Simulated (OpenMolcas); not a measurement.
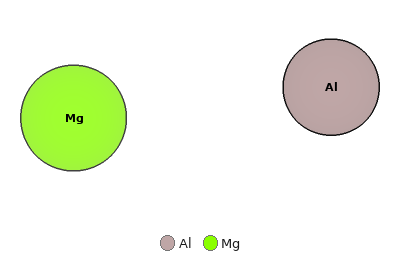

**Figure 1.** The molecule at the reference distance of 3.147 Å.

# AlMg⁺: relativistic diatomic calculation (part 1 of 2)

- system: AlMg⁺.
- method: SA-CASSCF(4,8)/XMS-CASPT2 + RASSI spin-orbit (X2C scalar, AMFI), ANO-RCC-VTZP (OpenMolcas)

### The input
```
&GATEWAY
Coord
2
angstrom
Al 0.0 0.0 0.0
Mg 0.0 0.0 3.1470
Basis=ANO-RCC-VTZP
Group=XY
RX2C
AMFI
ANGMom
0.0 0.0 0.0
RICD
&SEWARD
&GUESSORB
&RASSCF
FileOrb=$CurrDir/o11.orb
Symmetry=1
Spin=1
nActEl=4 0 0
Inactive=6 4
RAS2=4 4
CIRoot=5 5 1
Linear
Iterations=120 100
OrbListing=Nothing
PRWF=0.15
>>COPY $Project.RasOrb $CurrDir/o11.orb
>>COPY $Project.rasscf.h5 $CurrDir/r11.h5
&CASPT2
XMultistate=all
Imaginary=0.2
IPEA=0.25
MaxIter=40
>>COPY $Project.JobMix JOB001
&RASSCF
FileOrb=$CurrDir/o31.orb
Symmetry=1
Spin=3
nActEl=4 0 0
Inactive=6 4
RAS2=4 4
CIRoot=3 3 1
Linear
Iterations=120 100
OrbListing=Nothing
PRWF=0.15
>>COPY $Project.RasOrb $CurrDir/o31.orb
>>COPY $Project.rasscf.h5 $CurrDir/r31.h5
&CASPT2
XMultistate=all
Imaginary=0.2
IPEA=0.25
MaxIter=40
>>COPY $Project.JobMix JOB002
&RASSCF
FileOrb=$CurrDir/o32.orb
Symmetry=2
Spin=3
nActEl=4 0 0
Inactive=6 4
RAS2=4 4
CIRoot=6 6 1
Linear
Iterations=120 100
OrbListing=Nothing
PRWF=0.15
>>COPY $Project.RasOrb $CurrDir/o32.orb
>>COPY $Project.rasscf.h5 $CurrDir/r32.h5
&CASPT2
XMultistate=all
Imaginary=0.2
IPEA=0.25
MaxIter=40
>>COPY $Project.JobMix JOB003
&RASSCF
CIOnly
FileOrb=$CurrDir/ref.orb
Symmetry=2
Spin=1
nActEl=4 0 0
Inactive=6 4
RAS2=4 4
CIRoot=4 4 1
Linear
Iterations=120 100
OrbListing=Nothing
PRWF=0.15
>>COPY $Project.RasOrb $CurrDir/o12.orb
>>COPY $Project.rasscf.h5 $CurrDir/r12.h5
&CASPT2
XMultistate=all
Imaginary=0.2
IPEA=0.25
MaxIter=40
>>COPY $Project.JobMix JOB004
&RASSCF
CIOnly
FileOrb=$CurrDir/ref.orb
Symmetry=2
Spin=5
nActEl=4 0 0
Inactive=6 4
RAS2=4 4
CIRoot=2 2 1
Linear
Iterations=120 100
OrbListing=Nothing
PRWF=0.15
>>COPY $Project.RasOrb $CurrDir/o52.orb
>>COPY $Project.rasscf.h5 $CurrDir/r52.h5
&CASPT2
XMultistate=all
Imaginary=0.2
IPEA=0.25
MaxIter=40
>>COPY $Project.JobMix JOB005
&RASSCF
FileOrb=$CurrDir/o51.orb
Symmetry=1
Spin=5
nActEl=4 0 0
Inactive=6 4
RAS2=4 4
CIRoot=1 1 1
Linear
Iterations=120 100
OrbListing=Nothing
PRWF=0.15
>>COPY $Project.RasOrb $CurrDir/o51.orb
>>COPY $Project.rasscf.h5 $CurrDir/r51.h5
&CASPT2
XMultistate=all
Imaginary=0.2
IPEA=0.25
MaxIter=40
>>COPY $Project.JobMix JOB006
&RASSI
Nr of JobIphs=6 5 3 6 4 2 1
1 2 3 4 5
1 2 3
1 2 3 4 5 6
1 2 3 4
1 2
1
SpinOrbit
EJob
Omega
MEES
MESO
Properties=4
'AngMom' 3 'Mltpl  1' 1 'Mltpl  1' 2 'Mltpl  1' 3
Thrs=1.0d-4
>>COPY $Project.rassi.h5 $CurrDir/so.h5
```

The first orbital files come from an earlier step.

Hardware: 1 thread of Intel Xeon (Sapphire Rapids), 10 GiB of memory available, shared host.

Command:
```bash
pymolcas m.inp (one call a module block, same work directory)
```

### Log (extracts)
```
++    Wave function specifications:
      Number of closed shell electrons          20
      Number of electrons in active shells       4
      Number of inactive orbitals               10
      Number of active orbitals                  8
      Number of secondary orbitals              50
      Spin quantum number                      0.0
      State symmetry                             1
++    Orbital specifications:
      Symmetry species                           1   2
                                                 a   b
      Frozen orbitals                            0   0
      Inactive orbitals                          6   4
      Active orbitals                            4   4
      RAS2 orbitals                              4   4
      Secondary orbitals                        26  24
      Number of basis functions                 36  32
      printout of CI-coefficients larger than  0.15 for root  1
      energy=    -442.108835
      conf/sym  1111 2222     Coeff  Weight
             6  0220 0000  -0.91171 0.83122
            11  02ud 0000  -0.18973 0.03600
            17  0202 0000   0.17301 0.02993
      printout of CI-coefficients larger than  0.15 for root  2
      energy=    -441.956021
      conf/sym  1111 2222     Coeff  Weight
             6  0220 0000   0.15965 0.02549
             8  u20d 0000  -0.17505 0.03064
            11  02ud 0000  -0.85667 0.73389
            14  0u2d 0000   0.22127 0.04896
            17  0202 0000  -0.26611 0.07082
      printout of CI-coefficients larger than  0.15 for root  3
      energy=    -441.931578
      conf/sym  1111 2222     Coeff  Weight
             3  u2d0 0000   0.45760 0.20940
             6  0220 0000   0.17456 0.03047
            11  02ud 0000  -0.30233 0.09141
            14  0u2d 0000  -0.25267 0.06384
            17  0202 0000   0.62074 0.38532
            41  0200 2000  -0.24091 0.05804
            43  0200 0200  -0.24091 0.05804
      printout of CI-coefficients larger than  0.15 for root  4
      energy=    -441.903151
      conf/sym  1111 2222     Coeff  Weight
            41  0200 2000  -0.55686 0.31009
            42  0200 ud00   0.43650 0.19053
            43  0200 0200   0.55686 0.31009
            46  0200 0020  -0.17595 0.03096
            50  0200 0002   0.17595 0.03096
      printout of CI-coefficients larger than  0.15 for root  5
      energy=    -441.903151
      conf/sym  1111 2222     Coeff  Weight
            41  0200 2000   0.30865 0.09526
            42  0200 ud00   0.78751 0.62018
            43  0200 0200  -0.30865 0.09526
            49  0200 00ud  -0.24883 0.06192
      Natural orbitals and occupation numbers for root  1
      sym 1:   0.012487   1.909635   1.833909   0.089675
      sym 2:   0.047650   0.047650   0.029497   0.029497
      Natural orbitals and occupation numbers for root  2
      sym 1:   0.017112   1.892440   0.814987   1.143574
      sym 2:   0.043144   0.043144   0.022800   0.022800
      Natural orbitals and occupation numbers for root  3
      sym 1:   0.243571   1.825362   0.417195   1.182287
      sym 2:   0.145552   0.145552   0.020240   0.020240
      Natural orbitals and occupation numbers for root  4
      sym 1:   0.000465   1.835208   0.136910   0.015027
      sym 2:   0.892723   0.892723   0.113473   0.113473
      Natural orbitals and occupation numbers for root  5
      sym 1:   0.000465   1.835208   0.136910   0.015027
      sym 2:   0.892723   0.892723   0.113473   0.113473
      RASSCF energy for state  5                   -441.90315077
::    RASSCF root number  1 Total energy:   -442.10883536
::    RASSCF root number  2 Total energy:   -441.95602066
::    RASSCF root number  3 Total energy:   -441.93157842
::    RASSCF root number  4 Total energy:   -441.90315077
::    RASSCF root number  5 Total energy:   -441.90315077
      Von Neumann Entropy (Root   1) =  0.86128
++    Wave function specifications:
      Number of closed shell electrons          12
      Number of electrons in active shells       4
      Number of inactive orbitals                6
      Number of active orbitals                  8
      Number of secondary orbitals              50
      Spin quantum number                      0.0
      State symmetry                             1
      Number of CSFs                           176
      Number of CASSCF root(s) available         5
      CASPT2 state passed to geometry opt.       5
      A file JOBMIX will be created
      This is a MULTI-STATE CASSCF reference
      Number of CI roots used                    5
      These are:                                 1   2   3   4   5
      Off-diagonal elements of Heff are computed
  FINAL CASPT2 RESULT:
      Reference energy:        -442.1088353577
      E2 (Non-variational):      -0.3755763942
      Shift correction:          -0.0010170034
      E2 (Variational):          -0.3765933976
      Total energy:            -442.4854287553
      Reference weight:           0.95717
  FINAL CASPT2 RESULT:
      Reference energy:        -441.9560206638
      E2 (Non-variational):      -0.3840793129
      Shift correction:          -0.0024888046
      E2 (Variational):          -0.3865681174
      Total energy:            -442.3425887812
      Reference weight:           0.94362
  FINAL CASPT2 RESULT:
      Reference energy:        -441.9315784175
      E2 (Non-variational):      -0.3761787483
      Shift correction:          -0.0019318599
      E2 (Variational):          -0.3781106082
      Total energy:            -442.3096890257
      Reference weight:           0.95095
  FINAL CASPT2 RESULT:
      Reference energy:        -441.9031507744
      E2 (Non-variational):      -0.3778574823
      Shift correction:          -0.0025005559
      E2 (Variational):          -0.3803580382
      Total energy:            -442.2835088126
      Reference weight:           0.94464
  FINAL CASPT2 RESULT:
      Reference energy:        -441.9031507744
      E2 (Non-variational):      -0.3778435176
      Shift correction:          -0.0024926269
      E2 (Variational):          -0.3803361445
      Total energy:            -442.2834869189
      Reference weight:           0.94467
       Total XMS-CASPT2 energies:
::    XMS-CASPT2 Root  1     Total energy:   -442.48444887
::    XMS-CASPT2 Root  2     Total energy:   -442.34344810
::    XMS-CASPT2 Root  3     Total energy:   -442.30980958
::    XMS-CASPT2 Root  4     Total energy:   -442.28351029
::    XMS-CASPT2 Root  5     Total energy:   -442.28348545
++    Wave function specifications:
      Number of closed shell electrons          20
      Number of electrons in active shells       4
      Number of inactive orbitals               10
      Number of active orbitals                  8
      Number of secondary orbitals              50
      Spin quantum number                      1.0
      State symmetry                             1
      printout of CI-coefficients larger than  0.15 for root  1
      energy=    -442.048230
      conf/sym  1111 2222     Coeff  Weight
             8  02uu 0000  -0.94032 0.88421
            11  0u2u 0000   0.19911 0.03965
      printout of CI-coefficients larger than  0.15 for root  2
      energy=    -441.921310
      conf/sym  1111 2222     Coeff  Weight
            28  0200 uu00  -0.87524 0.76604
            46  0020 uu00   0.19338 0.03739
      printout of CI-coefficients larger than  0.15 for root  3
      energy=    -441.917960
      conf/sym  1111 2222     Coeff  Weight
             2  u2u0 0000   0.57601 0.33178
             5  u20u 0000   0.18606 0.03462
             8  02uu 0000  -0.17713 0.03137
            11  0u2u 0000  -0.67885 0.46083
            15  0uu2 0000   0.22881 0.05235
      Natural orbitals and occupation numbers for root  1
      sym 1:   0.020606   1.906273   0.998780   0.988796
      sym 2:   0.038761   0.038761   0.004011   0.004011
      Natural orbitals and occupation numbers for root  2
      sym 1:   0.001921   1.739679   0.218242   0.033084
      sym 2:   0.940435   0.940435   0.063101   0.063101
      Natural orbitals and occupation numbers for root  3
      sym 1:   0.383624   1.289955   1.490877   0.692041
      sym 2:   0.053843   0.053843   0.017909   0.017909
      RASSCF energy for state  3                   -441.91796018
::    RASSCF root number  1 Total energy:   -442.04823001
::    RASSCF root number  2 Total energy:   -441.92131032
::    RASSCF root number  3 Total energy:   -441.91796018
      Von Neumann Entropy (Root   1) =  1.39318
++    Wave function specifications:
      Number of closed shell electrons          12
      Number of electrons in active shells       4
      Number of inactive orbitals                6
      Number of active orbitals                  8
      Number of secondary orbitals              50
      Spin quantum number                      1.0
      State symmetry                             1
      Number of CSFs                           186
      Number of CASSCF root(s) available         3
      CASPT2 state passed to geometry opt.       3
      A file JOBMIX will be created
      This is a MULTI-STATE CASSCF reference
      Number of CI roots used                    3
      These are:                                 1   2   3
      Off-diagonal elements of Heff are computed
  FINAL CASPT2 RESULT:
      Reference energy:        -442.0482300096
      E2 (Non-variational):      -0.3735747749
      Shift correction:          -0.0010028366
      E2 (Variational):          -0.3745776115
      Total energy:            -442.4228076211
      Reference weight:           0.95741
  FINAL CASPT2 RESULT:
      Reference energy:        -441.9213103224
      E2 (Non-variational):      -0.3727317882
      Shift correction:          -0.0017291224
      E2 (Variational):          -0.3744609106
      Total energy:            -442.2957712330
      Reference weight:           0.95127
  FINAL CASPT2 RESULT:
      Reference energy:        -441.9179601802
      E2 (Non-variational):      -0.3701610530
      Shift correction:          -0.0014834530
      E2 (Variational):          -0.3716445060
      Total energy:            -442.2896046862
      Reference weight:           0.95668
       Total XMS-CASPT2 energies:
::    XMS-CASPT2 Root  1     Total energy:   -442.42201521
::    XMS-CASPT2 Root  2     Total energy:   -442.29577126
::    XMS-CASPT2 Root  3     Total energy:   -442.29039707
++    Wave function specifications:
      Number of closed shell electrons          20
      Number of electrons in active shells       4
      Number of inactive orbitals               10
      Number of active orbitals                  8
      Number of secondary orbitals              50
      Spin quantum number                      1.0
      State symmetry                             2
      printout of CI-coefficients larger than  0.15 for root  1
      energy=    -442.033820
      conf/sym  1111 2222     Coeff  Weight
            18  02u0 0u00  -0.91668 0.84031
            19  02u0 00u0   0.21839 0.04770
            42  020u 0u00  -0.15753 0.02481
      printout of CI-coefficients larger than  0.15 for root  2
      energy=    -442.033820
      conf/sym  1111 2222     Coeff  Weight
            17  02u0 u000  -0.91668 0.84031
            20  02u0 000u   0.21839 0.04770
            41  020u u000  -0.15753 0.02481
      printout of CI-coefficients larger than  0.15 for root  3
      energy=    -441.973947
      conf/sym  1111 2222     Coeff  Weight
            17  02u0 u000  -0.19958 0.03983
            20  02u0 000u  -0.80180 0.64289
            29  0u20 u000  -0.46428 0.21556
      printout of CI-coefficients larger than  0.15 for root  4
      energy=    -441.973947
      conf/sym  1111 2222     Coeff  Weight
            18  02u0 0u00  -0.19958 0.03983
            19  02u0 00u0  -0.80180 0.64289
            30  0u20 0u00  -0.46428 0.21556
      printout of CI-coefficients larger than  0.15 for root  5
      energy=    -441.949700
      conf/sym  1111 2222     Coeff  Weight
            20  02u0 000u  -0.31860 0.10150
            29  0u20 u000   0.62645 0.39244
            41  020u u000  -0.55993 0.31353
            49  0udu u000  -0.19023 0.03619
            53  002u u000   0.15380 0.02366
            73  0u02 u000  -0.17611 0.03101
            93  0uuu d000   0.19975 0.03990
      printout of CI-coefficients larger than  0.15 for root  6
      energy=    -441.949700
      conf/sym  1111 2222     Coeff  Weight
            19  02u0 00u0  -0.31860 0.10150
            30  0u20 0u00   0.62645 0.39244
            42  020u 0u00  -0.55993 0.31353
            50  0udu 0u00  -0.19023 0.03619
            54  002u 0u00   0.15380 0.02366
            74  0u02 0u00  -0.17611 0.03101
            94  0uuu 0d00   0.19975 0.03990
      Natural orbitals and occupation numbers for root  1
      sym 1:   0.009790   1.890120   0.994067   0.057485
      sym 2:   0.031044   0.969731   0.043382   0.004380
      Natural orbitals and occupation numbers for root  2
      sym 1:   0.009790   1.890120   0.994067   0.057485
      sym 2:   0.969731   0.031044   0.004380   0.043382
      Natural orbitals and occupation numbers for root  3
      sym 1:   0.012804   1.663495   1.203905   0.053856
      sym 2:   0.295063   0.026072   0.008208   0.736597
      Natural orbitals and occupation numbers for root  4
      sym 1:   0.012804   1.663495   1.203905   0.053856
      sym 2:   0.026072   0.295063   0.736597   0.008208
      Natural orbitals and occupation numbers for root  5
      sym 1:   0.009836   1.396174   1.068696   0.496508
      sym 2:   0.870891   0.015337   0.006218   0.136340
      Natural orbitals and occupation numbers for root  6
      sym 1:   0.009836   1.396174   1.068696   0.496508
      sym 2:   0.015337   0.870891   0.136340   0.006218
      RASSCF energy for state  6                   -441.94970004
::    RASSCF root number  1 Total energy:   -442.03381991
::    RASSCF root number  2 Total energy:   -442.03381991
::    RASSCF root number  3 Total energy:   -441.97394694
::    RASSCF root number  4 Total energy:   -441.97394694
::    RASSCF root number  5 Total energy:   -441.94970004
::    RASSCF root number  6 Total energy:   -441.94970004
      Von Neumann Entropy (Root   1) =  1.50197
++    Wave function specifications:
      Number of closed shell electrons          12
      Number of electrons in active shells       4
      Number of inactive orbitals                6
      Number of active orbitals                  8
      Number of secondary orbitals              50
      Spin quantum number                      1.0
      State symmetry                             2
      Number of CSFs                           192
      Number of CASSCF root(s) available         6
      CASPT2 state passed to geometry opt.       6
      A file JOBMIX will be created
      This is a MULTI-STATE CASSCF reference
      Number of CI roots used                    6
      These are:                                 1   2   3   4   5   6
      Off-diagonal elements of Heff are computed
  FINAL CASPT2 RESULT:
      Reference energy:        -442.0338199087
      E2 (Non-variational):      -0.3764808855
      Shift correction:          -0.0013910417
      E2 (Variational):          -0.3778719272
      Total energy:            -442.4116918359
      Reference weight:           0.95288
  FINAL CASPT2 RESULT:
      Reference energy:        -442.0338199087
      E2 (Non-variational):      -0.3764808785
      Shift correction:          -0.0013910398
      E2 (Variational):          -0.3778719183
      Total energy:            -442.4116918270
      Reference weight:           0.95288
  FINAL CASPT2 RESULT:
      Reference energy:        -441.9739469432
      E2 (Non-variational):      -0.3712409490
      Shift correction:          -0.0014313969
      E2 (Variational):          -0.3726723459
      Total energy:            -442.3466192891
      Reference weight:           0.95626
  FINAL CASPT2 RESULT:
      Reference energy:        -441.9SPIN-FREE ENERGIES:
  (Shifted by EMIN (a.u.) =       -442.4844488741)
 SF State       Relative EMIN(au)   Rel lowest level(eV)    D:o, cm**(-1)      Abs_M
     1             0.0000000000        0.0000000000              0.0000         0.0
     6             0.0624336624        1.6989065022          13702.6050         0.0
     9             0.0726209461        1.9761166143          15938.4554         1.0
    10             0.0726209549        1.9761168538          15938.4573         1.0
    15             0.0897043760        2.4409804226          19687.8348         1.0
    16             0.0897043889        2.4409807730          19687.8377         1.0
    11             0.1399251155        3.8075563645          30710.0132         1.0
    12             0.1399251226        3.8075565575          30710.0147         1.0
     2             0.1410007705        3.8368264270          30946.0921         0.0
    13             0.1624379121        4.4201607667          35651.0009         1.0
    14             0.1624379154        4.4201608557          35651.0016         1.0
    17             0.1740129624        4.7351339314          38191.4308         1.0
    18             0.1740129678        4.7351340789          38191.4320         1.0
     3             0.1746392897        4.7521771656          38328.8937         0.0
     7             0.1886776108        5.1341793448          41409.9491         0.0
     8             0.1940518088        5.2804187218          42589.4492         0.0
     4             0.2009385885        5.4678175421          44100.9226         2.0
     5             0.2009634283        5.4684934684          44106.3743         2.0
    19             0.2075390591        5.6474254983          45549.5585         1.0
    20             0.2075390626        5.6474255934          45549.5593         1.0
    21             0.2139634133        5.8222410827          46959.5413         0.0
```

(Continued in part 2.) Outcome of the run: converged.

The OpenMolcas run behind this (2 atoms in its input) needed 34 s of wall time on one thread of Intel Xeon Platinum 8488C (Sapphire Rapids). The machine was shared with other jobs, which can slow a run.
